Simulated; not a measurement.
**PbF2 monolayer (1T): phonon inputs changed**

Aim: a phonon run on PbF2 monolayer (1T) at the usual settings, then tests of other inputs against it.

Program: an electronic-structure code. Level of theory: DFT PBEsol, scalar-relativistic, plane waves, PAW. Results are calculated unless marked as measured.

**1. The structure**

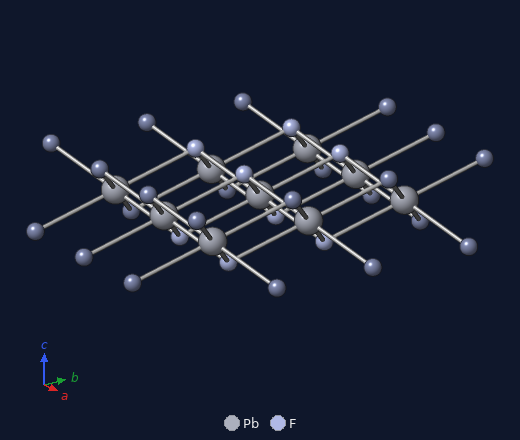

The cell as given, slightly off an axis (lead light grey, fluorine light blue). 2×2×1 cells are drawn. Some periodic images of atoms are drawn too.

The cell holds 3 atoms: 1 Pb and 2 F. Its edges and angles: a = 3.922 Å, b = 3.922 Å, c = 27.600 Å, α = 90.0°, β = 90.0°, γ = 120.0°. Vacuum lies along c.

**2. Modes at Γ**

The cell comes from relaxations at this level that are not shown. The zone centre comes first: it holds the modes that light can see, as far as symmetry allows. The response to a homogeneous field gives the Born charges and the dielectric tensor, and its change with displacement the Raman tensors.

File input.yaml:

```yaml
crystal:
  lattice:
    - [3.9217949026, 0.0, 0.0]
    - [-1.9608974513, 3.3963740141, 0.0]
    - [0.0, 0.0, 27.6]
  atoms:
    - { symbol: Pb, position: [0.0, 0.0, 0.3623188406] }
    - { symbol: F, position: [0.3333333333, 0.6666666667, 0.3980907034] }
    - { symbol: F, position: [0.6666666667, 0.3333333333, 0.3265469778] }
  periodic: [true, true, false]
kpoints:
  mp_grid: { grid: [9, 9, 1] }
hamiltonian:
  xc: pbesol
scf:
  occupations: { method: fixed }
output:
  eigenvalues: true
phonons:
  method: dfpt
  dielectric: true
  raman: true
```

Launch:

```bash
$ dft run input.yaml --threads 8 --pin off --max-ram 14336MiB --backend cpu --events-out ev --progress --plain --runs-dir out
```

Numbers of over 12 decimals in the logs are rounded to 6 here.

Output:

```text
Warning: phonons.dielectric: true without phonons.rigid_motions: the static dielectric tensor ε⁰ will be withheld (ε∞, Z* and the rows of modes are given); for a crystal or a slab, whose only rigid motions are the translations, set phonons.rigid_motions: translations
Warning: crystal.symmetry: narrowed to the stabiliser of the run's FFT grids — unitary ops 12 → 6. A phonons.method: dfpt run fills in the rows of the dynamical matrix that it does not solve by its symmetry operations, which is exact only for operations that map its FFT grids onto themselves: filled in by any other, the frequencies could depend on the order in which like atoms are typed, or, by more than the grids' own error, on where the crystal sits among the grids' points. Excluded: 6 operations. The run can therefore solve more perturbations, solve them on more k-points, or both, and cost more. [rest of the remark cut]
Engine: dft, x86_64-unknown-linux-gnu
Pseudopotentials: kind: paw
Pseudopotential: Pb, paw, valence charge 14, recommended cutoff 420 eV (normal), Pb.paw
Pseudopotential: F, paw, valence charge 7, recommended cutoff 420 eV (normal), F.paw
Functional definition: PBEsol
  exchange = pbesol_x
  correlation = pbesol_c
Crystal: 3 atoms, lattice volume = 367.629 Å³
Basis set: ecut = 420 eV, 7257 PW (Γ), exchange–correlation on 54×54×384 points (8 copies of the dense FFT grid, shifted against one another)
Bands: 18, of which v1, the nominal top of the filled ones, is band 14 counted from 1 (13 counted from 0)
Symmetry: 12 space group operations
k-points: 25 of 81 (irreducible under 2 space group operations, time reversal used)
Non-local potential: Pb, projectors of the file, l = 0: 2, l = 1: 2, l = 2: 2, l = 3: 2
Non-local potential: F, projectors of the file, l = 0: 2, l = 1: 2, l = 2: 1
PAW form: soft (Blöchl's): semilocal exchange-correlation on the pseudo side does not see the compensation charge
PAW frozen core: Pb, regenerated for the run's functional, and the local potential with it (the file was generated under x = pbe(κ = 0.804, μ = 0.219515), c = pbe(β = 0.066725))
PAW frozen core: F, regenerated for the run's functional, and the local potential with it (the file was generated under x = pbe(κ = 0.804, μ = 0.219515), c = pbe(β = 0.066725))
PAW one-centre angular grid: Pb, 590 points (default); XC on 64 Gauss nodes
PAW one-centre angular grid: F, 110 points (default); XC on 64 Gauss nodes
Initial density: superposition of atomic densities (neutral atoms: chi_scale 0, normalization atom), corrected by the library's trained network
Initial wavefunctions: pseudopotential atomic-orbital guess
Functional: x = pbesol(κ = 0.804, μ = 0.123457), c = pbesol(β = 0.046)
SCF iter   1: F=—  HF=-13356.755386 eV  |F-HF|=—  |Δ(HF+E_count)|=         —  Δρ=4.14e-3  dr2=3.97e-2  ethr=1.77e-3  ⟨swp⟩=6.1  Hψ=2410  notcnv=0  defer=49
preconditioner: auto → none  [insulator: Δε(μ)=3.243 eV  Ē_g=16.120 eV  n_scr=14 (ndim 8)  ℏωp=10.2 eV  f_vac=0.826  ε∞_Penn≈1.4]
SCF iter   2: F=—  HF=-13356.751892 eV  |F-HF|=—  |Δ(HF+E_count)|=   3.49e-3  Δρ=2.70e-3  dr2=1.89e-2  ethr=1.42e-4  ⟨swp⟩=3.1  Hψ=1172  notcnv=0  defer=49
SCF iter   3: F=—  HF=-13356.746801 eV  |F-HF|=—  |Δ(HF+E_count)|=   5.09e-3  Δρ=3.07e-4  dr2=2.31e-4  ethr=6.75e-5  ⟨swp⟩=2.9  Hψ=797  notcnv=0  defer=49
SCF iter   4: F=—  HF=-13356.747063 eV  |F-HF|=—  |Δ(HF+E_count)|=   2.61e-4  Δρ=6.16e-5  dr2=1.48e-5  ethr=8.24e-7  ⟨swp⟩=3.2  Hψ=1050  notcnv=0  defer=50
SCF iter   5: F=—  HF=-13356.747071 eV  |F-HF|=—  |Δ(HF+E_count)|=   8.14e-6  Δρ=4.21e-5  dr2=6.38e-6  ethr=5.28e-8  ⟨swp⟩=2.9  Hψ=995  notcnv=0  defer=49
SCF iter   6: F=—  HF=-13356.747067 eV  |F-HF|=—  |Δ(HF+E_count)|=   3.78e-6  Δρ=7.11e-6  dr2=1.73e-7  ethr=2.28e-8  ⟨swp⟩=2.3  Hψ=812  notcnv=0  defer=49
SCF iter   7: F=—  HF=-13356.747139 eV  |F-HF|=—  |Δ(HF+E_count)|=   7.20e-5  Δρ=7.25e-7  dr2=1.52e-9  ethr=6.20e-10  ⟨swp⟩=3.0  Hψ=956  notcnv=0  defer=48
SCF iter   8: F=—  HF=-13356.747139 eV  |F-HF|=—  |Δ(HF+E_count)|=  2.42e-10  Δρ=2.05e-7  dr2=1.10e-10  ethr=1.00e-12  ⟨swp⟩=22.3  Hψ=4875  notcnv=0
SCF iter   9: F=-13356.747139 eV  HF=-13356.747139 eV  |F-HF|=5.46e-11  |Δ(HF+E_count)|=  6.37e-11  Δρ=3.36e-8  dr2=2.72e-12  ethr=1.00e-12  ⟨swp⟩=8.7  Hψ=2750  notcnv=0
SCF 1 converged in 9 iterations: F = -13356.747139 eV  dr2 = 2.72e-12
  greatest PAW one-centre occupation: 0.984 electrons in one spin orbital (limit 2), on the Pb atom at site 0 (counted from 0), in its partial waves of l = 2
NSCF: frozen V_eff on 2 k-points
DFPT response loops at Γ: preconditioner auto → none (the input reference at scf.mixing.eps_inf says where Resta's filter doesn't serve); β = 0.50; Broyden in place of MSR1
── the response to a field inside a basis, on 10×10×1 k-points: an SCF that follows is theirs, and a resumed run solves both again ──
Bands: 15, of which v1, the nominal top of the filled ones, is band 14 counted from 1 (13 counted from 0)
k-points: 30 of 100 (irreducible under 2 space group operations, time reversal used)
Initial density: handed on by an earlier stage of this run
Initial wavefunctions: pseudopotential atomic-orbital guess (no wavefunctions were taken with the density)
Eigensolver: Dense (30 Hₖ)
SCF iter   1: F=—  HF=-13356.745417 eV  |F-HF|=—  |Δ(HF+E_count)|=         —  Δρ=1.56e-4  dr2=2.06e-5  ethr=1.00e-1
preconditioner: auto → none  [insulator: Δε(μ)=3.401 eV  Ē_g=14.168 eV  n_scr=14 (ndim 8)  ℏωp=10.2 eV  f_vac=0.828  ε∞_Penn≈1.5]
SCF iter   2: F=—  HF=-13356.745415 eV  |F-HF|=—  |Δ(HF+E_count)|=   2.00e-6  Δρ=6.16e-5  dr2=1.06e-5  ethr=7.34e-8
SCF iter   3: F=—  HF=-13356.745414 eV  |F-HF|=—  |Δ(HF+E_count)|=   1.21e-6  Δρ=3.97e-5  dr2=1.38e-6  ethr=3.79e-8
SCF iter   4: F=—  HF=-13356.745414 eV  |F-HF|=—  |Δ(HF+E_count)|=   2.44e-9  Δρ=1.62e-5  dr2=2.10e-7  ethr=4.92e-9
SCF iter   5: F=—  HF=-13356.745414 eV  |F-HF|=—  |Δ(HF+E_count)|=   1.59e-8  Δρ=3.38e-6  dr2=8.49e-9  ethr=7.49e-10
SCF iter   6: F=—  HF=-13356.745414 eV  |F-HF|=—  |Δ(HF+E_count)|=   3.91e-9  Δρ=3.70e-7  dr2=1.08e-10  ethr=3.03e-11
SCF iter   7: F=-13356.745414 eV  HF=-13356.745414 eV  |F-HF|=3.09e-11  |Δ(HF+E_count)|=  6.18e-11  Δρ=2.26e-8  dr2=5.29e-13  ethr=1.00e-12
SCF 1 converged in 7 iterations: F = -13356.745414 eV  dr2 = 5.29e-13
DFPT response loops at Γ: mixed as the last ones told, above
DFPT response loops at Γ: mixed as the last ones told, above
DFPT response loops at Γ: mixed as the last ones told, above
SCF converged after 9 iterations
Free energy (F): -13356.747139 eV
Harris-Foulkes:  -13356.747139 eV  (|F-HF|=5.46e-11)
Internal energy: -13356.747139 eV  (E = F + TS)
E sigma→0 (E₀):  -13356.747139 eV
Fermi energy:    -6.861668 eV
--- Per-component energies (eV) ---
  E_band       = -463.299477
  E_kinetic    = 697.056989
  E_local      = -33885.540245  (includes V_loc(G=0)·N_el)
  E_nonlocal   = 499.944357
  E_hartree    = 16510.040425
  E_xc         = -376.673824
  E_vxc        = -335.594921  (∫ρ·V_xc dr)
  E_paw        = -10638.397673  (= ΣΔE_a)
  E_vpaw       = -459.250483  (= ΣTr[D̂ρ^β])
  E_aug_tail   = 0.004039  (compensation charges beyond the density's cutoff)
  E_ewald      = 13836.671791
  E_core_change = 0.147002  (= ΣΔE_core)
  E_smearing   = -0.000000  (= −TS)
  E_closure    = 0.000000  (closes the sum)
  Σ components = -13356.747139   (vs F -13356.747139, Δ=0.00e0)
--- Band table (eV; the first three rows and the last of 25) ---
  k-point 0: bands = [... 10 lower, -9.2756, -9.2756, -8.9511, -8.3962, -3.5046, -0.3195 (-0.3234°), 0.0193, 0.5166]
  k-point 1: bands = [... 10 lower, -9.2536, -9.1781, -8.8960, -8.2245, -3.3196, -0.3657 (-0.3664°), 0.1782, 0.2953]
  k-point 2: bands = [... 10 lower, -9.2063, -9.0725, -8.8455, -7.8056, -2.8636, -0.9443 (-0.9443°), 0.4917, 0.6494]
  k-point 24: bands = [... 10 lower, -9.4178, -8.9151, -8.7996, -7.1589, -1.9607, -1.4276, 0.5066, 1.6155]
  ° read free of the cell's end (the report's vacuum.weakly_bound_levels)
--- Phonons (Γ-DFPT): 6 representative perturbations + reference, on 25 of 81 k-points (Σ response iterations 28) ---
  ASR residual: 1.356e-4 → 0.000e0 eV/Å²; symmetrization residual: 4.889e-5 eV/Å²
  The last average, over the group as it would stand without the narrowing to the FFT grids, took up to 5.610e-6 eV/Å² of the zone centre's force constants
  ASR residual per site (eV/Å²): 1.36e-4 4.91e-5 3.86e-5
  Γ frequencies (cm⁻¹): 0.00 0.00 0.00 98.78 98.78 231.53 231.76 244.77 244.77
  ε∞ (high-frequency dielectric tensor):
        1.377370     0.000000     0.000000
       -0.000000     1.377370     0.000000
        0.000000     0.000000     1.092598
  α∞ (the layer's polarisability for a field applied outside it; Å, Gaussian; ε∞ is over the cell's 27.600 Å):
        0.828832     0.000000     0.000000
       -0.000000     0.828832     0.000000
        0.000000     0.000000     0.203377
  ε⁰ (static dielectric tensor): not given — the deck does not say what the cell's rigid motions are, and on a molecule in a box or a wire the rigid rotations would enter the sum over the modes at Γ. For a crystal or a slab, whose only rigid motions are the translations, set phonons.rigid_motions: translations.
  Born effective charges Z* (e; rows j = field, columns β = displacement):
    site 0:
         3.72337    0.00000    0.00000
        -0.00000    3.72337    0.00000
         0.00000   -0.00000    0.68225
    site 1:
        -1.86169   -0.00000   -0.00000
         0.00000   -1.86169   -0.00000
        -0.00000    0.00000   -0.34113
    site 2:
        -1.86169   -0.00000   -0.00000
        -0.00000   -1.86169   -0.00000
        -0.00000    0.00000   -0.34113
  Z* charge neutrality: 7.641e-5 e pre-enforcement
  k-mesh period / interband length: 35.3 Å / 1.17 Å = 30.09 at k = (0.0000, 0.4444, 0.0000), direct gap 4.653 eV — 14 or more, which is no proof of convergence; an axis of the mesh has one division: compare the results on two meshes, or along an axis of vacuum in a longer cell
  Raman tensors (in the event stream and the table raman_tensors.tsv): an entry may err by 1.4e-2 Å², one of the second-order susceptibility by 8.1e-21 pm/V (basis, points and sum rule); their sum over the sites missed zero by 2.220e-16 Å² ahead of its enforcement
  optical modes at Γ without the LO–TO term, one row a degenerate level:
      ω (cm⁻¹)  modes    IR ((D/Å)²/amu)  static Raman (Å⁴/amu)  depolarisation
         98.78      2            19.9224                 0.0000               —
        231.53      1             0.3345                 0.0000               —
        231.76      1             0.0000                 5.2185           0.061
        244.77      2             0.0000                 7.7556           0.750
```

Run time: 72 s. Hardware: 8 threads of Intel Xeon Platinum 8488C (Sapphire Rapids), shared host; peak memory 3.5 GiB; 8.3 min of CPU time.

In the SCF lines HF is the Harris–Foulkes energy and dr2 the Hartree energy of the density residual, in eV; the loop may stop once dr2 is under the threshold and the program's other checks hold. Hψ counts applications of the Hamiltonian.

This step gave:

```
gap on the k-mesh                                       : 3.357 eV
sum-rule residual before enforcement                    : 1.36e-4 eV/Å²
miss of the charge sum rule                             : 7.64e-5 e
point group                                             : -3m
area per atom                                           : 4.44 Å²
highest optical mode at the zone centre (no LO-TO term) : 244.8 cm⁻¹
lowest optical zone-centre mode                         : 98.78 cm⁻¹
largest Born charge (third of the trace)                : 2.710 e
```

Without the LO-TO term. Patterns of degenerate modes are one choice out of their space. The modes at Γ (shares of kinetic energy by element, %):

```csv
mode,frequency (cm⁻¹),symmetry,Pb %,F %
1,0.0,acoustic,85,15
2,0.0,acoustic,85,15
3,0.0,acoustic,85,15
4,98.8,Eu,15,85
5,98.8,Eu,15,85
6,231.5,A2u,15,85
7,231.8,A1g,0,100
8,244.8,Eg,0,100
9,244.8,Eg,0,100
```

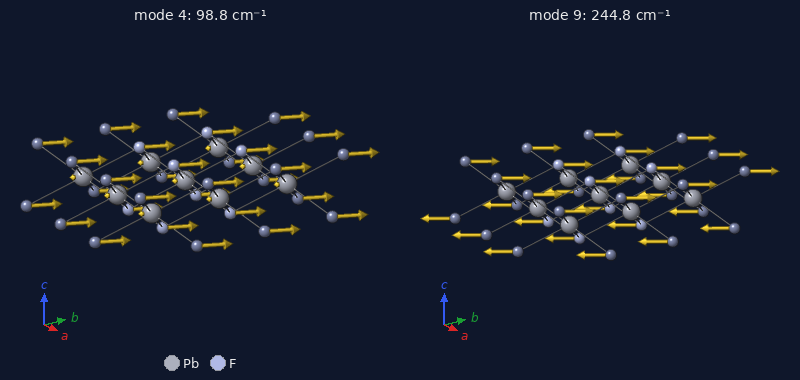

Displacement patterns of modes 4 and 9 at Γ; arrows are exaggerated. 2×2×1 cells are drawn. Some periodic images of atoms are drawn too.

Before it was imposed, the acoustic sum rule was missed by 1.4e-4 eV/Å² and the charge sum rule by 7.6e-5 e. Small misses are needed for a sound result but don't prove that mesh and cutoff are converged. The lowest optical mode is real, 98.8 cm⁻¹.

**3. The dispersion**

Stability and thermal properties need the whole zone. Linear response on a 3×3×1 q mesh gives force constants as far as a supercell of that size would, and the tensors from the zone-centre run are typed in so that the long-range dipole term is interpolated apart.

input.yaml, the sections that differ from step 2:

```yaml
phonons:
  method: dfpt
  qmesh: [3, 3, 1]
  temperatures: { t_max: 1000, t_step: 50 }
  qpath:
    path:
      - [0.0, 0.0, 0.0]
      - [0.5, 0.0, 0.0]
      - [0.33333333, 0.33333333, 0.0]
      - [0.0, 0.0, 0.0]
    npoints: 10
  isolated: true
  non_analytic_term:
    high_frequency_dielectric_tensor: [[1.3774, 0.0, 0.0], [0.0, 1.3774, 0.0], [0.0, 0.0, 1.0926]]
    born_effective_charges:
      - { species: Pb, tensor: [[3.7234, 0.0, 0.0], [0.0, 3.7234, 0.0], [0.0, 0.0, 0.6823]] }
      - { species: F, tensor: [[-1.8617, 0.0, 0.0], [0.0, -1.8617, 0.0], [0.0, 0.0, -0.3411]] }
      - { species: F, tensor: [[-1.8617, 0.0, 0.0], [0.0, -1.8617, 0.0], [0.0, 0.0, -0.3411]] }
    source: "zone-centre run at this cell"
# crystal, kpoints, hamiltonian, scf, output: as in step 2
```

Output:

```text
Warning: phonons: the dynamical matrix that this run interpolates holds no multipole term above the dipole-dipole one, and a site of this crystal is no centre of inversion, so its interpolated transverse optical and acoustic branches and sound speeds can stay off near Gamma, and the density of states and the thermodynamics with them. What a run solves at a wave vector of phonons.qpoints, Gamma apart, where the deck admits one, is free of this, and under fd what a larger phonons.supercell samples
[...]
Crystal: 3 atoms, lattice volume = 367.629 Å³
Basis set: ecut = 420 eV, 7257 PW (Γ), exchange–correlation on 54×54×384 points (8 copies of the dense FFT grid, shifted against one another)
Bands: 18, of which v1, the nominal top of the filled ones, is band 14 counted from 1 (13 counted from 0)
Symmetry: 12 space group operations
k-points: 12 of 81 (irreducible under 6 space group operations, time reversal used)
[...]
SCF iter   1: F=—  HF=-13356.755423 eV  |F-HF|=—  |Δ(HF+E_count)|=         —  Δρ=4.14e-3  dr2=3.98e-2  ethr=1.77e-3  ⟨swp⟩=6.1  Hψ=1153  notcnv=0  defer=23
[...]
SCF iter   9: F=-13356.747139 eV  HF=-13356.747139 eV  |F-HF|=3.64e-12  |Δ(HF+E_count)|=  2.91e-11  Δρ=2.94e-8  dr2=1.38e-12  ethr=1.00e-12  ⟨swp⟩=18.9  Hψ=2257  notcnv=0
SCF 1 converged in 9 iterations: F = -13356.747139 eV  dr2 = 1.38e-12
[...]
NSCF: frozen V_eff on 12 k-points
[...]
DFPT response loops at q = (0, 0, 0) (fractional): preconditioner auto → none (the input reference at scf.mixing.eps_inf says where Resta's filter doesn't serve); β = 0.50; Broyden in place of MSR1
[...]
SCF converged after 9 iterations
Free energy (F): -13356.747139 eV
[...]
Internal energy: -13356.747139 eV  (E = F + TS)
E sigma→0 (E₀):  -13356.747139 eV
Fermi energy:    -6.861667 eV
[...]
--- Band table (eV; the first three rows and the last of 12) ---
  k-point 0: bands = [... 10 lower, -9.2756, -9.2756, -8.9511, -8.3962, -3.5046, -0.3195 (-0.3234°), 0.0193, 0.5166]
  k-point 1: bands = [... 10 lower, -9.2536, -9.1781, -8.8960, -8.2245, -3.3196, -0.3657 (-0.3664°), 0.1782, 0.2953]
  k-point 2: bands = [... 10 lower, -9.2063, -9.0725, -8.8455, -7.8056, -2.8636, -0.9443 (-0.9443°), 0.4917, 0.6494]
  k-point 11: bands = [... 10 lower, -9.6674, -8.8011, -8.8011, -6.8617, -1.3854, -0.7318, -0.7318, 3.1463]
  ° read free of the cell's end (the report's vacuum.weakly_bound_levels)
--- Phonons (Γ-DFPT): 6 representative perturbations + reference (Σ response iterations 26) ---
  ASR residual: 7.847e-5 → 0.000e0 eV/Å²; symmetrization residual: 4.372e-6 eV/Å²
[...]
ASR residual per site (eV/Å²): 7.85e-5 3.41e-5 3.32e-5
  Γ frequencies (cm⁻¹): 0.00 0.00 0.00 98.78 98.78 231.53 231.76 244.77 244.77
--- Phonons (arbitrary-q DFPT): 3 irreducible q on the 3×3×1 mesh ---
  q = [0.0000, 0.0000, 0.0000] (star 1, of the zone-centre solve; hermiticity 1.38e-6, symmetrization 7.01e-13, taken by the last average 2.03e-7): -0.00 -0.00 0.00 98.78 98.78 231.53 231.76 244.77 244.77
  q = [0.0000, 0.3333, 0.0000] (star 6, 9 solved perturbations on 45 of 81 k-point pairs; hermiticity 9.71e-7, symmetrization 7.82e-11, taken by the last average 1.25e-7): -26.53 47.15 87.65 97.22 143.98 197.83 204.32 217.29 318.90
  q = [0.3333, 0.3333, 0.0000] (star 2, 6 solved perturbations in 192 linear systems a pass and spin channel, the states on 45 of 81 k-point pairs; hermiticity 1.09e-6, symmetrization 1.48e-7, taken by the last average 1.93e-7): -57.35 92.39 92.39 94.77 159.67 159.67 190.94 190.94 316.22
  sum rule: each row above includes the acoustic sum rule's correction from the zone centre's row sums; it moved no ω² by more than (0.70 cm⁻¹)²
  mesh force constants: q→R imaginary residual 1.65e-16; ASR residual 7.847e-5 → 0.000e0 eV/Å²; symmetrization residual 4.441e-15 eV/Å²
  interpolated dispersion: 31 rows × 9 modes
  density of states and harmonic sums: on the 18×18×1 q-mesh, interpolated from the force constants of a 3×3×1 supercell (with the dipole–dipole term of supplied tensors)
  largest difference from the sums on the solved wave vectors: F 1.54e-1 eV, S 1.95e-4 and C_V 4.09e-5 eV/K
  zero-point energy: 0.081601 eV/cell   skipped modes (ω ≤ 0): 29, of them read as no rigid motion or as one in doubt: 26 (7.377e-1 modes/cell left out, lowest -68.70 cm⁻¹)   left out of the sums: 8.30e-2 of the cell's modes: C_V's classical limit lies that fraction below 3 k_B per atom; for a crystal, a wire or a layer, F and S can be off by more, and a phonons.interpolated_qmesh denser along its periods is the remedy for the sampling
```

The job ended after 50 s (8 threads; peak memory 1.6 GiB; 5.9 min of CPU time).

This step gave:

```
sum-rule residual before enforcement                    : 7.85e-5 eV/Å²
lowest frequency on the path                            : -68.70 cm⁻¹
highest frequency on the path or at a solved wavevector : 339.6 cm⁻¹
lowest mode on the q mesh (acoustic modes at Γ apart)   : -57.35 cm⁻¹
```

Frequencies (cm⁻¹) solved at each irreducible wavevector; negative means imaginary. Frequencies by wavevector, by row:

```csv
q in reciprocal lattice units,star,mode 1,mode 2,mode 3,mode 4,mode 5,mode 6,mode 7,mode 8,mode 9
0 0 0,1,0,0,0,98.8,98.8,231.5,231.8,244.8,244.8
0 0.3333 0,6,-26.5,47.1,87.7,97.2,144,197.8,204.3,217.3,318.9
0.3333 0.3333 0,2,-57.4,92.4,92.4,94.8,159.7,159.7,190.9,190.9,316.2
```

Symmetry leaves 3 wavevectors to solve. The lowest mode among them, the acoustic zeros apart, lies at q = (0.333, 0.333, 0) and is imaginary, 57.4i cm⁻¹, so the energy falls along it. Between them the interpolated path dips to 69i cm⁻¹.

[end of part 1 of 2]

[Logs are printed without paths, hosts, clocks, repeated set-up lines and the standing remarks that a program may print on its own settings, such as how far it seeks lower states.]

[Hosts, paths, dates, database ids (printed as entryN), source tags and the programs' standing remarks are cut or masked in the printed files.]
